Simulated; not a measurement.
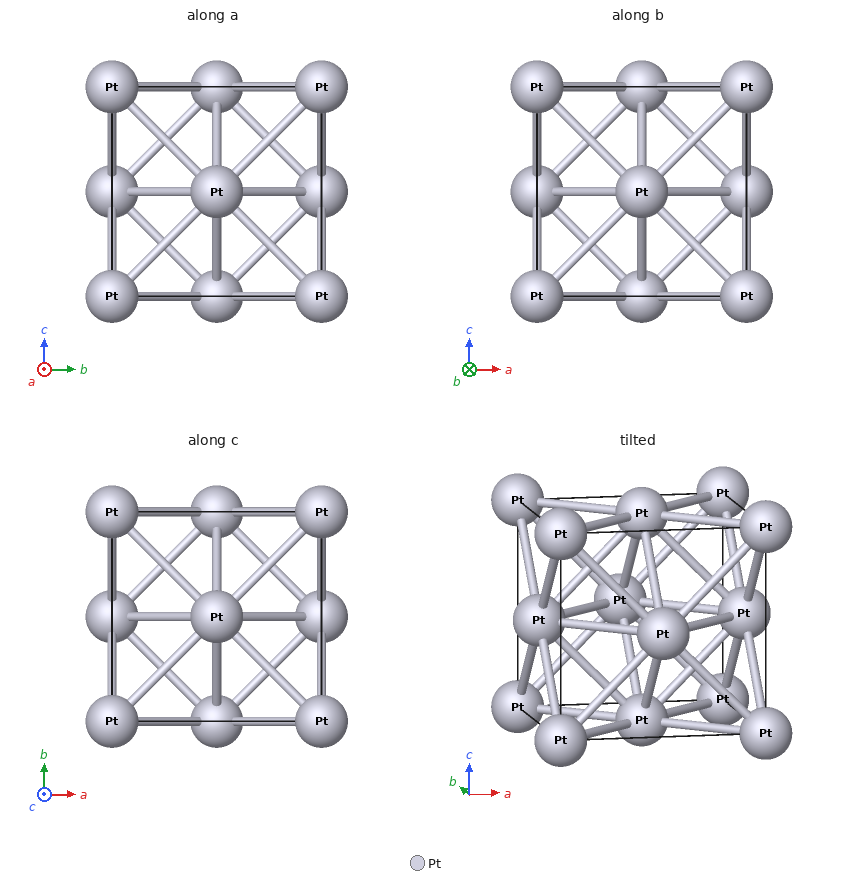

We look at a ball-and-stick model of the crystal along the a axis, along the b axis, along the c axis and slightly off an axis. The frame is the conventional unit cell; atoms at its boundary are shown with their periodic copies.

Lattice parameters: a = 3.8674 Å, b = 3.8674 Å, c = 3.8674 Å, α = 90.000°, β = 90.000°, γ = 90.000°.

Put the structure into a CIF with its space group and independent sites.

Answer.
```cif
data_structure
_symmetry_space_group_name_H-M 'F m -3 m'
_symmetry_Int_Tables_number 225
_cell_length_a 3.8674
_cell_length_b 3.8674
_cell_length_c 3.8674
_cell_angle_alpha 90.000
_cell_angle_beta 90.000
_cell_angle_gamma 90.000
_cell_volume 57.85
loop_
_atom_site_label
_atom_site_type_symbol
_atom_site_symmetry_multiplicity
_atom_site_Wyckoff_symbol
_atom_site_fract_x
_atom_site_fract_y
_atom_site_fract_z
_atom_site_occupancy
Pt1 Pt 4 a 0.0000 0.0000 0.0000 1
```

The cell started as the standard structure of this element. The cell was then strained or its atoms displaced on purpose. A calculation with the program used it as input.

At this level of theory the cell isn't at rest (compressed, at 6 GPa), so its distances can differ from those at equilibrium, the more so the softer the solid.

Time and hardware: the LDA single point behind this took 3.6 s (wall time) on 4 threads (processor not recorded). The program was a development build.
